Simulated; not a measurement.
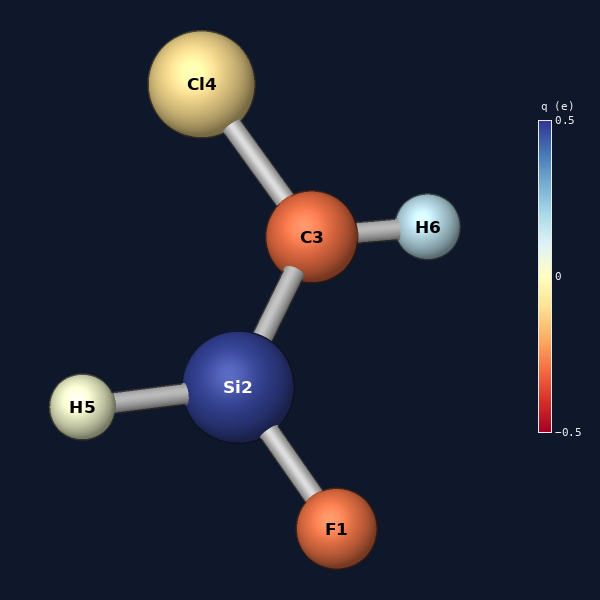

Atoms are coloured by their Mulliken charges. Computed geometry: PBE0-D4/def2-TZVP optimisation. No frequency run is at hand to confirm it as a minimum. Method: RKS PBE0-D4/def2-TZVP.

Give the Mulliken charges atom by atom.

```csv
atom,value (e)
F1,−0.28
Si2,0.47
C3,−0.29
Cl4,−0.09
H5,0.03
H6,0.17
```

Mulliken values depend strongly on the basis set and can even reverse the polarity of a bond.

Time and hardware: the PBE0-D4/def2-TZVP run behind this (6 atoms in its input) took 19 s of wall time on 2 threads of Arm Neoverse V2. The host was shared with other jobs. The program was a development build.
